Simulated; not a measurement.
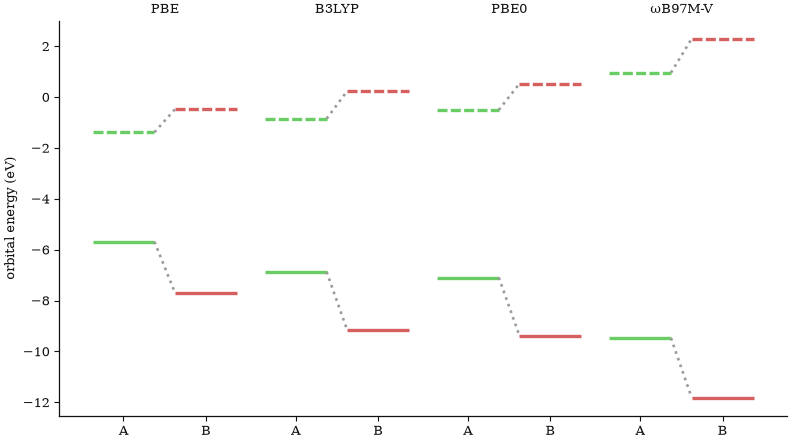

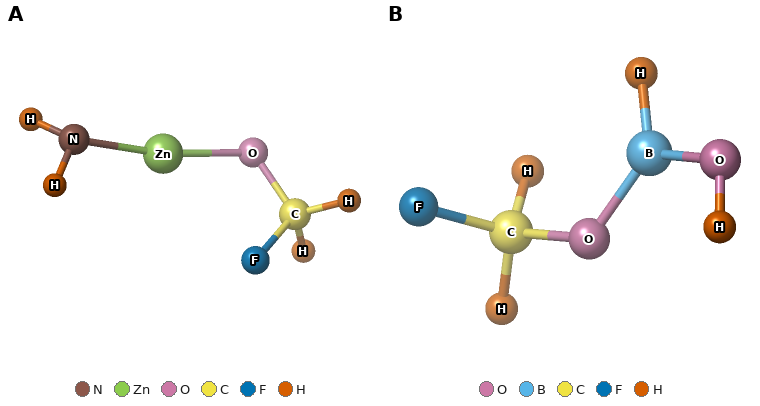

One change: A, CH₄FNOZn (SMILES [NH2][Zn][O]CF), becomes B, CH₄BFO₂ (SMILES OBOCF). ZnNH₂ (bound through Zn) on O is replaced by BH₂O (bound through B). HOMO (solid) and LUMO (dashed) computed in def2-TZVPP at PBE0-D4/def2-TZVP geometries, both minima by their frequencies, gas phase. Empty levels above zero depend strongly on the basis.

### What does the change do to HOMO and LUMO?

PBE: the HOMO falls by 2.03 eV, the LUMO rises by 0.91 eV, and the separation goes from 4.31 to 7.24 eV. B3LYP: the HOMO falls by 2.31 eV, the LUMO rises by 1.10 eV, and the separation goes from 6.02 to 9.42 eV. PBE0: the HOMO falls by 2.29 eV, the LUMO rises by 1.04 eV, and the separation goes from 6.59 to 9.92 eV. ωB97M-V: the HOMO falls by 2.34 eV, the LUMO rises by 1.33 eV, and the separation goes from 10.43 to 14.11 eV.

### Do the functionals agree on the effect?

They agree on the direction for both levels; the HOMO shift lies between −2.34 and −2.03 eV and the LUMO shift between 0.91 and 1.33 eV, while the separations themselves differ by up to 6.9 eV between functionals.

Note: one conformer of each flexible molecule.
